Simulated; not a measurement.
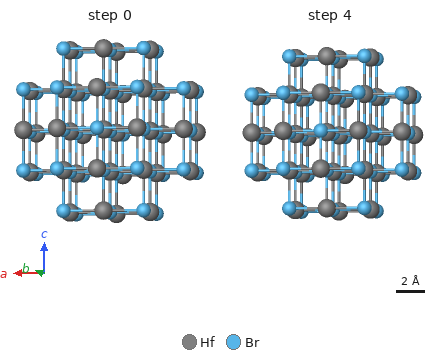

The structure of a crystal of HfBr (a generated structure, set up in Fm-3m) (coarse preliminary run) before (left) and after (right) a relaxation, at one scale.

The picture is a ball-and-stick view of the conventional cell (4 times the calculation's cell), seen from a free direction. Lengths and directions refer to the drawn axes.

The calculation used DFT PBE, scalar-relativistic, plane waves, PAW.

Input
```yaml
crystal:
  lattice:
    - [0.0, 2.97470882, 2.97470882]
    - [2.97470882, 0.0, 2.97470882]
    - [2.97470882, 2.97470882, 0.0]
  atoms:
    - { symbol: Hf, position: [0.0, 0.0, 0.0] }
    - { symbol: Br, position: [0.5, 0.5, 0.5] }
basis:
  ecutwfc: 420
kpoints:
  mp_grid: { grid: [6, 6, 6] }
hamiltonian:
  xc: pbe
scf:
  occupations: { method: gaussian, width: 0.1 }
  lower_state_search: "off"
output:
  forces: true
  stress: true
  eigenvalues: true
relax:
  adjacent_minimum: "off"
  f_tol: 0.04
  max_steps: 70
  cell: { stress_tol: 0.4 }
```

Launched with:
```bash
dft run input.yaml --threads 1 --pin off --max-ram 2560MiB --backend cpu --events-out ev --progress --plain --runs-dir out
```

> Describe what moved and what it gained.

The energy falls by 141 meV per atom in 3 accepted moves (4 points after the start). All forces vanish by symmetry, so only the cell relaxes. Pressure: −7.78 GPa at the start and −0.04 GPa at the end. At 1 point the geometry stayed and the basis and grid were re-selected for the new cell (energy shift of 0.6 meV per atom at most each time). The atoms keep their places relative to the cell (all moves are under 0.005 Å). Cell: a = b = c 5.949 → 5.576 Å (−6.3 %). Volume −17.7 %. Some distances before and after: Hf1–Br2 2.975 → 2.788 Å. The space group stays Fm-3m (No. 225). Cost: 6.5 s on 1 thread of Arm Neoverse V2, on a shared host, peak memory 0.32 GiB.
